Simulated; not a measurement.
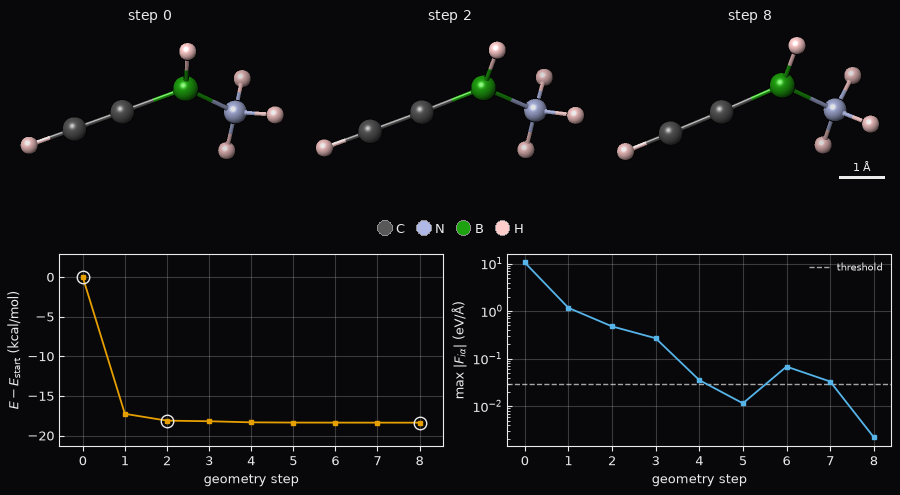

Frames of a relaxation of C₂H₅BN (charge +1), marked on the history of the run. Style: ball-and-stick. Shown from a free direction.



Computed with RKS PBE-D4/def2-SVP. (force threshold 0.03 eV/Å; at most 250 steps)

### Describe the path.

After 8 geometry steps the energy has fallen by 18.4 kcal/mol. The largest force component goes from 11 to 0.0022 eV/Å. The forces were under the threshold at step 5 (counted from 0), but the run went on from there. The largest move after the best rigid fit is that of an H atom, 0.27 Å. By element the largest moves are H 0.27 Å, C 0.13 Å, B 0.10 Å, N 0.05 Å. Some distances before and after: C–C 1.137 → 1.235 Å, B–N 1.519 → 1.567 Å, B–C 1.512 → 1.482 Å, H–N 1.020 → 1.040 Å. Among the angles between lasting bonds that change: C–B–H 111.6° → 127.8°, N–B–H 129.6° → 113.9°, B–N–H 104.8° → 110.2°. From step 0 to 2: an H atom moves most (0.22 Å), energy −18.1 kcal/mol. From step 2 to 8: an H atom moves most (0.23 Å), energy −0.25 kcal/mol.

```csv
step,"E − E(0), kcal/mol","largest force component, eV/Å"
0,0.00,10.5487
1,-17.24,1.1734
2,-18.11,0.4775
3,-18.18,0.2692
4,-18.32,0.0354
5,-18.35,0.0115
6,-18.35,0.0682
7,-18.36,0.0331
8,-18.36,0.0022
```

A run of the calculation behind this (9 atoms in its input) took 17 s on 2 threads of Intel Xeon Platinum 8175M. Command: `dft run in.yaml --threads 2 --pin off --events-out ev --progress --plain --max-ram 4352MiB`. The host was shared, so the time is rough. The program was a development build.
